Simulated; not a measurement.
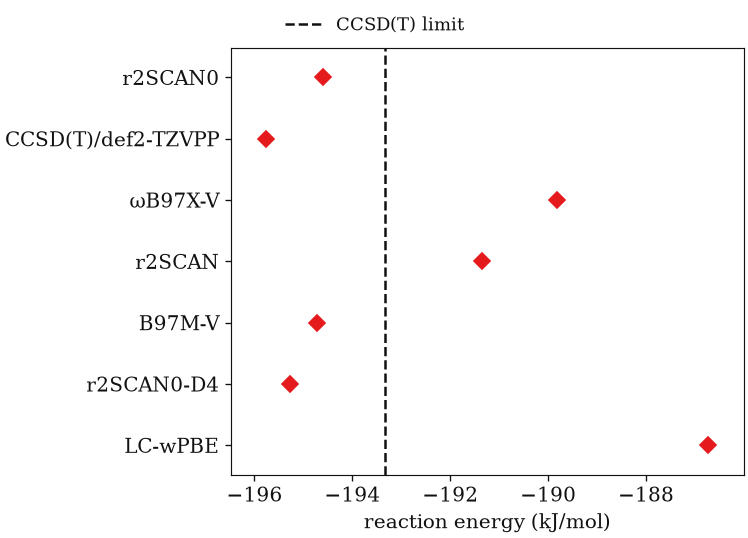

Electronic reaction energy of C₂H₆AlF ([CH3][AlH][CH2]F) + SiH₄O (O[SiH3]) → CH₇AlOSi ([CH3][AlH][O][SiH3]) + CH₃F (CF) (SMILES in brackets) at several levels (functionals in def2-TZVPP unless a basis is named), isolated molecules at PBE0-D4 triple-zeta geometries, minima by their frequencies, no zero-point or thermal terms. The line is frozen-core CCSD(T) at the basis limit (MP2 extrapolated from triple and quadruple zeta, plus CCSD(T) less MP2 in a smaller set). No dispersion term is added to r2SCAN0, r2SCAN and LC-wPBE. The distance of CCSD(T)/def2-TZVPP to the limit includes basis error.

### What range do the values span, the line included?

From −195.8 kJ/mol (CCSD(T)/def2-TZVPP) to −186.7 kJ/mol (LC-wPBE).

### What do zero-point energy and temperature add?

Zero-point change 5.3 kJ/mol; at 298.15 K and 1 bar the CCSD(T) limit plus thermal terms gives an enthalpy of reaction of −187.4 and a free energy of −191.7 kJ/mol (harmonic PBE0-D4 modes, ideal gas).

Known limits of this run: one conformer of each flexible molecule.
